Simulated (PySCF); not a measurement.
# B3H4NO3: core binding energies at several levels of theory

How much do the core binding energies of B3H4NO3 (`NB1OBOBO1`) depend on the level of theory, and what does each level cost?

Computed with PySCF 2.14.0, with density-fitted response routines of our own, on a single molecule in the gas phase. Atoms are numbered from 0 throughout.

## 1. The molecule as given

11 atoms, charge 0, multiplicity 1; geometry from: GFN2-xTB. The atoms were then displaced at random by about 0.01 Å, so the start is not that level's minimum.

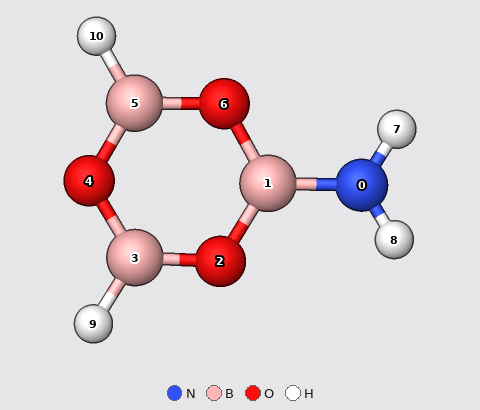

The starting geometry (nitrogen blue, boron pink, oxygen red, hydrogen white), atoms numbered.

## 2. Optimising the geometry at PBE0-D3(BJ)/def2-SVP

What the job is given:

```
{"job": {"xc": "PBE0", "basis": "def2-SVP", "d3": "d3bj", "grid": 1, "shake": 0.01, "kind": "geom"}, "charge": 0, "multiplicity": 1}
N      2.021910    -0.781220     0.004200
B      0.693470    -0.267640     0.076070
O     -0.364400    -0.959100    -0.514880
B     -1.568370    -0.468440    -0.425250
O     -1.853270     0.691560     0.224570
B     -0.829090     1.392580     0.809920
O      0.450280     0.919930     0.741900
H      2.800940    -0.274630     0.400870
H      2.225740    -1.606300    -0.451820
H     -2.486280    -1.061980    -0.908100
H     -1.052820     2.389400     1.381640
```

Started as:

```
$ OMP_NUM_THREADS=1 python probes_run.py task.json out
```

The driver reads the jobs from task.json and runs them one after another.

Log:

```text
step   0  E = -357.05517947  max force = 0.055229
step   1  E = -357.06017767  max force = 0.019057
step   2  E = -357.06150902  max force = 0.006951
step   3  E = -357.06194116  max force = 0.003164
step   4  E = -357.06217554  max force = 0.002265
step   5  E = -357.06225561  max force = 0.002316
step   6  E = -357.06228088  max force = 0.001078
step   7  E = -357.06228678  max force = 0.000456
step   8  E = -357.06228955  max force = 0.000274
optimisation converged
```

Wall time 40 s (1 thread of Arm Neoverse V2, shared host); peak memory 0.51 GiB.

Relaxation path:

| step | energy from step 0 (eV) | largest force component (eV/Å) |
| --- | --- | --- |
| 0 | 0.0000 | 2.8400 |
| 1 | -0.1360 | 0.9800 |
| 2 | -0.1722 | 0.3574 |
| 3 | -0.1840 | 0.1627 |
| 4 | -0.1904 | 0.1165 |
| 5 | -0.1926 | 0.1191 |
| 6 | -0.1932 | 0.0554 |
| 7 | -0.1934 | 0.0234 |
| 8 | -0.1935 | 0.0141 |

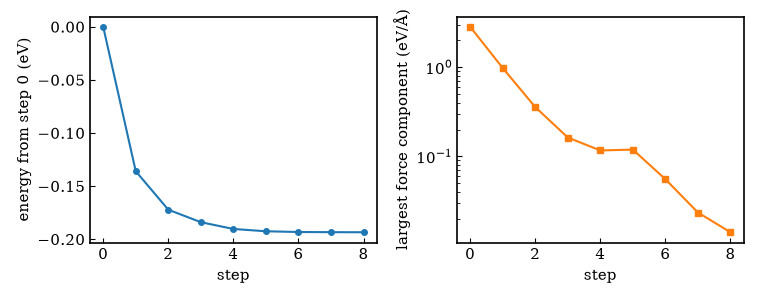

Energy and largest force along the relaxation.

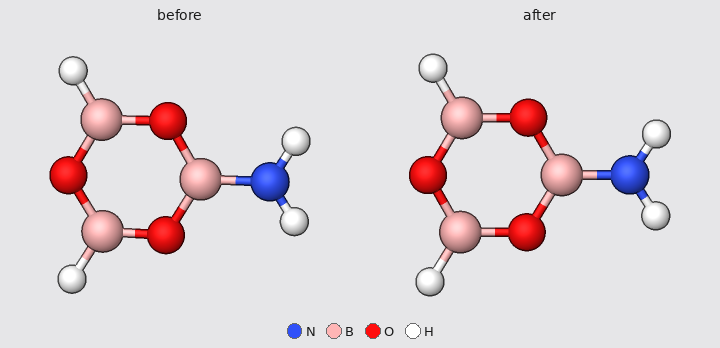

The geometry before (left) and after (right).

Distances of close pairs at the start and the end, largest changes first:

| bond | before (Å) | after (Å) | change (Å) |
| --- | --- | --- | --- |
| O2–B3 | 1.303 | 1.362 | +0.058 |
| N0–H8 | 0.964 | 1.009 | +0.045 |
| B5–H10 | 1.171 | 1.204 | +0.033 |
| N0–B1 | 1.426 | 1.394 | -0.032 |
| B3–O4 | 1.360 | 1.373 | +0.014 |
| B3–H9 | 1.195 | 1.204 | +0.009 |
| B1–O2 | 1.395 | 1.389 | -0.007 |
| B1–O6 | 1.383 | 1.388 | +0.005 |

The end geometry stands in the next job.

| at the end point | value |
| --- | --- |
| point group (found at 0.08 Å tolerance) | C2v |
| rotational constants (GHz, main isotopes) | 5.706, 2.651, 1.810 |
| dipole moment (D) | 2.60 |

## 3. Core holes by ΔSCF: SCAN, X2C

What the job is given:

```
{"job": {"kind": "xps"}, "charge": 0, "multiplicity": 1}
N      2.033914    -0.579517    -0.318849
B      0.720034    -0.203197    -0.043660
O     -0.345088    -0.973434    -0.491337
B     -1.624568    -0.611208    -0.198472
O     -1.865800     0.524266     0.535381
B     -0.823452     1.305071     0.972427
O      0.458339     0.948797     0.684877
H      2.824566    -0.040144     0.002067
H      2.258762    -1.415747    -0.837316
H     -2.547728    -1.283101    -0.579744
H     -1.047358     2.301872     1.609758
```

With the program's defaults for keys left out, this is: delta-SCF UKS SCAN, pcX-2 on the ionised atom, pcseg-1 elsewhere, spin-free X2C.

Log:

```text
ground state, core basis on atom 0 (N), 149 functions
  cycle   1  E = -357.54299356  |g| = 1.02e+00
  cycle   2  E = -357.20108934  |g| = 1.68e+00
  cycle   3  E = -357.73057852  |g| = 1.16e-01
  cycle   4  E = -357.73265026  |g| = 6.93e-02
  cycle   5  E = -357.73355783  |g| = 1.59e-02
  cycle   6  E = -357.73360165  |g| = 7.65e-03
  cycle   7  E = -357.73361115  |g| = 3.07e-03
  cycle   8  E = -357.73361151  |g| = 7.48e-04
  cycle   9  E = -357.73361376  |g| = 9.86e-05
  E(ground) = -357.74980921 Eh
hole in N 1s of atom 0
  cycle   1  E = -342.14459224  |g| = 1.86e+00
  cycle   2  E = -341.72021365  |g| = 1.93e+00
  cycle   3  E = -342.78814449  |g| = 3.65e-01
  cycle   4  E = -342.81123330  |g| = 2.35e-01
  cycle   5  E = -342.83147175  |g| = 3.44e-02
  cycle   6  E = -342.83187879  |g| = 9.13e-03
  cycle   7  E = -342.83191681  |g| = 3.03e-03
  cycle   8  E = -342.83192199  |g| = 1.60e-03
  cycle   9  E = -342.83192336  |g| = 9.51e-04
  cycle  10  E = -342.83192329  |g| = 2.49e-04
  E(ion) = -342.84723502 Eh   <S^2> = 0.7632   hole on atom = 1.000   binding energy = 405.520 eV
ground state, core basis on atom 1 (B), 149 functions
  cycle   1  E = -357.72051792  |g| = 5.57e-02
  cycle   2  E = -357.72044894  |g| = 4.13e-02
  cycle   3  E = -357.72076740  |g| = 1.49e-02
  cycle   4  E = -357.72080043  |g| = 7.04e-03
  cycle   5  E = -357.72081067  |g| = 9.12e-04
  cycle   6  E = -357.72081053  |g| = 3.82e-04
  E(ground) = -357.73964382 Eh
hole in B 1s of atom 1
  cycle   1  E = -350.05195206  |g| = 1.18e+00
  cycle   2  E = -348.81627435  |g| = 1.84e+00
  cycle   3  E = -350.32429231  |g| = 4.93e-01
  cycle   4  E = -350.39734706  |g| = 3.33e-01
  cycle   5  E = -350.43721277  |g| = 8.64e-02
  cycle   6  E = -350.44014516  |g| = 2.03e-02
  cycle   7  E = -350.44035676  |g| = 1.22e-02
  cycle   8  E = -350.44045820  |g| = 6.28e-03
  cycle   9  E = -350.44049801  |g| = 4.56e-03
  cycle  10  E = -350.44052042  |g| = 3.80e-03
  cycle  11  E = -350.44053507  |g| = 7.30e-04
  cycle  12  E = -350.44053497  |g| = 3.67e-04
  E(ion) = -350.46045725 Eh   <S^2> = 0.7831   hole on atom = 1.000   binding energy = 198.077 eV
ground state, core basis on atom 2 (O), 149 functions
  cycle   1  E = -357.74987435  |g| = 1.06e-01
  cycle   2  E = -357.74842674  |g| = 1.07e-01
  cycle   3  E = -357.74991170  |g| = 5.31e-02
  cycle   4  E = -357.75038876  |g| = 7.43e-03
  cycle   5  E = -357.75040019  |g| = 1.31e-03
  cycle   6  E = -357.75039989  |g| = 4.02e-04
  E(ground) = -357.76604172 Eh
hole in O 1s of atom 2
  cycle   1  E = -337.12830278  |g| = 2.23e+00
  cycle   2  E = -336.63087875  |g| = 2.23e+00
  cycle   3  E = -337.83605643  |g| = 5.44e-01
  cycle   4  E = -337.87452804  |g| = 4.16e-01
  cycle   5  E = -337.94079532  |g| = 6.61e-02
  cycle   6  E = -337.94158292  |g| = 4.59e-02
  cycle   7  E = -337.94238579  |g| = 5.67e-03
  cycle   8  E = -337.94239511  |g| = 3.51e-03
  cycle   9  E = -337.94239953  |g| = 1.46e-03
  cycle  10  E = -337.94240063  |g| = 3.83e-04
  E(ion) = -337.95890197 Eh   <S^2> = 0.7613   hole on atom = 1.000   binding energy = 538.980 eV
ground state, core basis on atom 3 (B), 149 functions
  cycle   1  E = -357.71694876  |g| = 1.10e-01
  cycle   2  E = -357.71281967  |g| = 1.80e-01
  cycle   3  E = -357.71871707  |g| = 1.80e-02
  cycle   4  E = -357.71875353  |g| = 1.24e-02
  cycle   5  E = -357.71878435  |g| = 2.27e-03
  cycle   6  E = -357.71878392  |g| = 5.05e-04
  cycle   7  E = -357.71878312  |g| = 2.25e-04
  E(ground) = -357.73783161 Eh
hole in B 1s of atom 3
  cycle   1  E = -350.05866726  |g| = 1.17e+00
  cycle   2  E = -347.94126520  |g| = 2.00e+00
  cycle   3  E = -350.16250210  |g| = 7.51e-01
  cycle   4  E = -350.41427700  |g| = 2.55e-01
  cycle   5  E = -350.43370401  |g| = 1.82e-01
  cycle   6  E = -350.44532000  |g| = 6.93e-02
  cycle   7  E = -350.44692200  |g| = 3.51e-02
  cycle   8  E = -350.44739796  |g| = 1.21e-02
  cycle   9  E = -350.44746843  |g| = 4.70e-03
  cycle  10  E = -350.44748841  |g| = 3.12e-03
  cycle  11  E = -350.44749555  |g| = 2.19e-03
  cycle  12  E = -350.44749805  |g| = 1.55e-03
  cycle  13  E = -350.44750077  |g| = 3.72e-04
  E(ion) = -350.46679212 Eh   <S^2> = 0.7945   hole on atom = 1.000   binding energy = 197.855 eV
ground state, core basis on atom 4 (O), 149 functions
  cycle   1  E = -357.75001455  |g| = 1.08e-01
  cycle   2  E = -357.74824680  |g| = 1.17e-01
  cycle   3  E = -357.75014171  |g| = 5.23e-02
  cycle   4  E = -357.75060020  |g| = 9.62e-03
  cycle   5  E = -357.75061808  |g| = 1.10e-03
  cycle   6  E = -357.75061783  |g| = 2.98e-04
  E(ground) = -357.76617935 Eh
hole in O 1s of atom 4
  cycle   1  E = -337.12945713  |g| = 2.22e+00
  cycle   2  E = -336.40500404  |g| = 2.32e+00
  cycle   3  E = -337.76917583  |g| = 6.53e-01
  cycle   4  E = -337.85778572  |g| = 4.61e-01
  cycle   5  E = -337.94223983  |g| = 6.46e-02
  cycle   6  E = -337.94299545  |g| = 4.01e-02
  cycle   7  E = -337.94367151  |g| = 7.44e-03
  cycle   8  E = -337.94369699  |g| = 2.47e-03
  cycle   9  E = -337.94369988  |g| = 5.77e-04
  cycle  10  E = -337.94369994  |g| = 3.26e-04
  E(ion) = -337.95959263 Eh   <S^2> = 0.7613   hole on atom = 1.000   binding energy = 538.965 eV
```

It took 27 s on 1 thread of Arm Neoverse V2, shared host; peak memory 0.53 GiB.

Binding energies by hole, beside the orbital energy of the ground state; the difference holds orbital relaxation and, for a density functional, its self-interaction error:

| hole | stands for | environment | ΔSCF (eV) | −ε (eV) | ⟨S²⟩ |
| --- | --- | --- | --- | --- | --- |
| N1s on N0 | N0 | nitrogen bonded to B, 2 H | 405.52 | 386.1 | 0.763 |
| B1s on B1 | B1 | boron bonded to N, 2 O, in a 6-membered ring | 198.08 | 181.8 | 0.783 |
| O1s on O2 | O2, O6 | oxygen bonded to 2 B, in a 6-membered ring | 538.98 | 517.1 | 0.761 |
| B1s on B3 | B3, B5 | boron bonded to 2 O, H, in a 6-membered ring | 197.86 | 181.5 | 0.795 |
| O1s on O4 | O4 | oxygen bonded to 2 B, in a 6-membered ring | 538.96 | 517.1 | 0.761 |

Each hole run stands for the others of its class of like atoms.

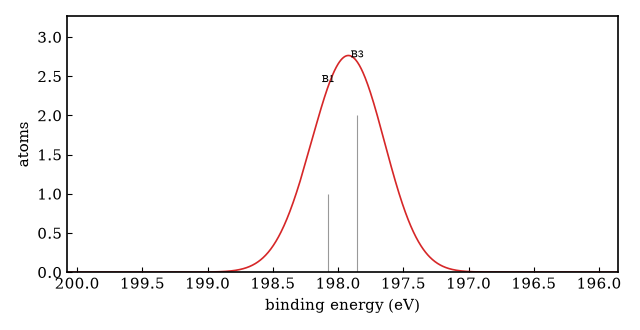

The B1s photoelectron lines, weighted by the number of atoms. Lines are broadened to a width of 0.60 eV (Gaussian).

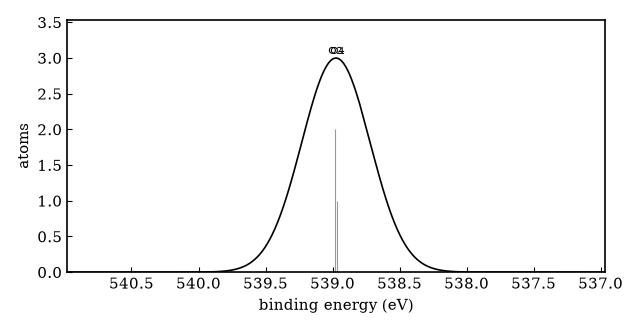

The O1s photoelectron lines, weighted by the number of atoms. Lines are broadened to a width of 0.60 eV (Gaussian).

## 4. Core holes by ΔSCF: B3LYP, X2C

The job, as its differences from that of step 3:

```diff
@@ -1,2 +1,2 @@
-{"job": {"kind": "xps"}, "charge": 0, "multiplicity": 1}
+{"job": {"kind": "xps", "xc": "B3LYP"}, "charge": 0, "multiplicity": 1}
 N      2.033914    -0.579517    -0.318849
```

Method: delta-SCF UKS B3LYP, pcX-2 on the ionised atom, pcseg-1 elsewhere, spin-free X2C.

Log:

```text
ground state, core basis on atom 0 (N), 149 functions
  cycle   1  E = -357.70958947  |g| = 1.02e+00
  cycle   2  E = -357.45185797  |g| = 1.56e+00
  cycle   3  E = -357.90068232  |g| = 7.41e-02
  cycle   4  E = -357.90125727  |g| = 5.29e-02
  cycle   5  E = -357.90177977  |g| = 9.91e-03
  cycle   6  E = -357.90179643  |g| = 3.56e-03
  cycle   7  E = -357.90179852  |g| = 8.45e-04
  cycle   8  E = -357.90179964  |g| = 2.14e-04
  E(ground) = -357.90134929 Eh
hole in N 1s of atom 0
  cycle   1  E = -342.32096916  |g| = 1.87e+00
  cycle   2  E = -342.01151164  |g| = 1.87e+00
  cycle   3  E = -342.97617375  |g| = 2.80e-01
  cycle   4  E = -342.99285961  |g| = 1.55e-01
  cycle   5  E = -343.00141855  |g| = 2.02e-02
  cycle   6  E = -343.00155304  |g| = 6.52e-03
  cycle   7  E = -343.00156783  |g| = 3.04e-03
  cycle   8  E = -343.00157118  |g| = 8.06e-04
  cycle   9  E = -343.00157166  |g| = 2.67e-04
  E(ion) = -343.00109543 Eh   <S^2> = 0.7577   hole on atom = 1.000   binding energy = 405.457 eV
ground state, core basis on atom 1 (B), 149 functions
  cycle   1  E = -357.89171964  |g| = 3.82e-02
  cycle   2  E = -357.89174126  |g| = 2.17e-02
  cycle   3  E = -357.89182762  |g| = 9.14e-03
  cycle   4  E = -357.89184453  |g| = 2.69e-03
  cycle   5  E = -357.89184594  |g| = 3.10e-04
  E(ground) = -357.89129660 Eh
hole in B 1s of atom 1
  cycle   1  E = -350.20727081  |g| = 1.18e+00
  cycle   2  E = -349.73397938  |g| = 1.47e+00
  cycle   3  E = -350.54012001  |g| = 3.74e-01
  cycle   4  E = -350.58518254  |g| = 1.88e-01
  cycle   5  E = -350.59902219  |g| = 5.18e-02
  cycle   6  E = -350.59997610  |g| = 2.10e-02
  cycle   7  E = -350.60015398  |g| = 2.62e-03
  cycle   8  E = -350.60015985  |g| = 9.91e-04
  cycle   9  E = -350.60016202  |g| = 5.05e-04
  cycle  10  E = -350.60016291  |g| = 4.14e-04
  E(ion) = -350.59966938 Eh   <S^2> = 0.7612   hole on atom = 1.000   binding energy = 198.415 eV
ground state, core basis on atom 2 (O), 149 functions
  cycle   1  E = -357.91776158  |g| = 7.01e-02
  cycle   2  E = -357.91748202  |g| = 5.17e-02
  cycle   3  E = -357.91773575  |g| = 3.58e-02
  cycle   4  E = -357.91794635  |g| = 3.56e-03
  cycle   5  E = -357.91794786  |g| = 7.29e-04
  cycle   6  E = -357.91794882  |g| = 1.81e-04
  E(ground) = -357.91768240 Eh
hole in O 1s of atom 2
  cycle   1  E = -337.30938402  |g| = 2.24e+00
  cycle   2  E = -336.96651325  |g| = 2.16e+00
  cycle   3  E = -338.06231120  |g| = 4.13e-01
  cycle   4  E = -338.08353692  |g| = 3.09e-01
  cycle   5  E = -338.11941603  |g| = 3.56e-02
  cycle   6  E = -338.11966856  |g| = 2.23e-02
  cycle   7  E = -338.11984876  |g| = 2.48e-03
  cycle   8  E = -338.11985155  |g| = 1.00e-03
  cycle   9  E = -338.11985173  |g| = 5.52e-04
  cycle  10  E = -338.11985152  |g| = 1.22e-04
  E(ion) = -338.11958919 Eh   <S^2> = 0.7563   hole on atom = 1.000   binding energy = 538.734 eV
ground state, core basis on atom 3 (B), 149 functions
  cycle   1  E = -357.88927191  |g| = 6.41e-02
  cycle   2  E = -357.88836893  |g| = 9.08e-02
  cycle   3  E = -357.88981068  |g| = 1.08e-02
  cycle   4  E = -357.88982562  |g| = 5.83e-03
  cycle   5  E = -357.88983323  |g| = 1.05e-03
  cycle   6  E = -357.88983353  |g| = 1.75e-04
  E(ground) = -357.88947021 Eh
hole in B 1s of atom 3
  cycle   1  E = -350.21260354  |g| = 1.17e+00
  cycle   2  E = -348.25873877  |g| = 1.92e+00
  cycle   3  E = -350.33477980  |g| = 7.42e-01
  cycle   4  E = -350.57418212  |g| = 2.38e-01
  cycle   5  E = -350.59758827  |g| = 1.39e-01
  cycle   6  E = -350.60474367  |g| = 4.75e-02
  cycle   7  E = -350.60547150  |g| = 2.01e-02
  cycle   8  E = -350.60562048  |g| = 8.35e-03
  cycle   9  E = -350.60565232  |g| = 2.10e-03
  cycle  10  E = -350.60565762  |g| = 1.11e-03
  cycle  11  E = -350.60565903  |g| = 7.01e-04
  cycle  12  E = -350.60565918  |g| = 3.23e-04
  E(ion) = -350.60533351 Eh   <S^2> = 0.7646   hole on atom = 1.000   binding energy = 198.211 eV
ground state, core basis on atom 4 (O), 149 functions
  cycle   1  E = -357.91789433  |g| = 6.97e-02
  cycle   2  E = -357.91758769  |g| = 5.29e-02
  cycle   3  E = -357.91784689  |g| = 3.67e-02
  cycle   4  E = -357.91807028  |g| = 3.16e-03
  cycle   5  E = -357.91807365  |g| = 8.69e-04
  cycle   6  E = -357.91807270  |g| = 1.23e-04
  E(ground) = -357.91778334 Eh
hole in O 1s of atom 4
  cycle   1  E = -337.30901521  |g| = 2.24e+00
  cycle   2  E = -336.88444055  |g| = 2.20e+00
  cycle   3  E = -338.03988026  |g| = 4.72e-01
  cycle   4  E = -338.06975959  |g| = 3.63e-01
  cycle   5  E = -338.11997801  |g| = 3.50e-02
  cycle   6  E = -338.12024632  |g| = 1.82e-02
  cycle   7  E = -338.12038246  |g| = 2.90e-03
  cycle   8  E = -338.12038604  |g| = 7.56e-04
  cycle   9  E = -338.12038638  |g| = 1.67e-04
  E(ion) = -338.12009173 Eh   <S^2> = 0.7564   hole on atom = 1.000   binding energy = 538.723 eV
```

Wall time 33 s (1 thread of Arm Neoverse V2, shared host); peak memory 0.56 GiB.

The holes in one table. −ε is the ground-state orbital energy:

| hole | stands for | environment | ΔSCF (eV) | −ε (eV) | ⟨S²⟩ |
| --- | --- | --- | --- | --- | --- |
| N1s on N0 | N0 | nitrogen bonded to B, 2 H | 405.46 | 389.8 | 0.758 |
| B1s on B1 | B1 | boron bonded to N, 2 O, in a 6-membered ring | 198.42 | 185.4 | 0.761 |
| O1s on O2 | O2, O6 | oxygen bonded to 2 B, in a 6-membered ring | 538.73 | 521.4 | 0.756 |
| B1s on B3 | B3, B5 | boron bonded to 2 O, H, in a 6-membered ring | 198.21 | 185.2 | 0.765 |
| O1s on O4 | O4 | oxygen bonded to 2 B, in a 6-membered ring | 538.72 | 521.4 | 0.756 |

Each hole run stands for the others of its class of like atoms.

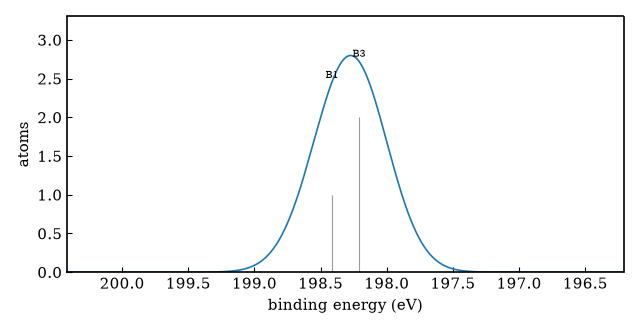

The B1s photoelectron lines, weighted by the number of atoms. Lines are broadened to a width of 0.60 eV (Gaussian).

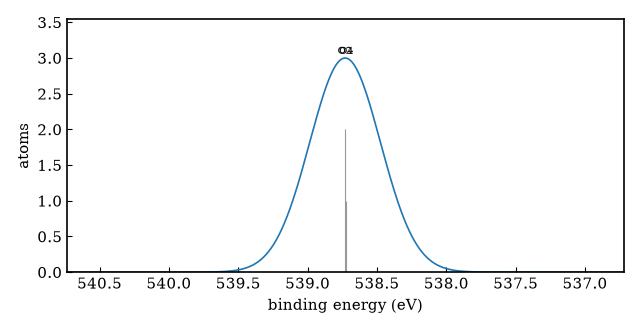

The O1s photoelectron lines, weighted by the number of atoms. Lines are broadened to a width of 0.60 eV (Gaussian).

[end of part 1 of 4]
